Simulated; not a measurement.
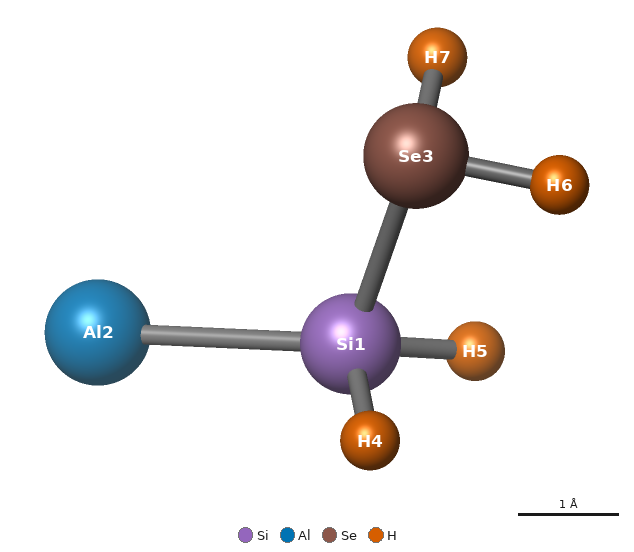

Numbered structure. State: charge +1, singlet. Computed geometry: PBE0-D4/def2-TZVP optimisation. No frequency run is at hand to confirm it as a minimum.

Estimate the angles Al2–Si1–Se3, Al2–Si1–H4, Al2–Si1–H5, Se3–Si1–H4, Se3–Si1–H5, H4–Si1–H5, Si1–Se3–H6, Si1–Se3–H7, H6–Se3–H7.

| angle | degrees |
| --- | --- |
| Al2–Si1–Se3 | 117.3 |
| Al2–Si1–H4 | 117.7 |
| Al2–Si1–H5 | 122.0 |
| Se3–Si1–H4 | 91.8 |
| Se3–Si1–H5 | 97.3 |
| H4–Si1–H5 | 105.2 |
| Si1–Se3–H6 | 98.5 |
| Si1–Se3–H7 | 97.8 |
| H6–Se3–H7 | 92.1 |

The PBE0-D4/def2-TZVP run behind this (7 atoms in its input) took 30 s of wall time on 2 threads of Intel Xeon Platinum 8259CL. The host was shared with other jobs. The program was a development build.
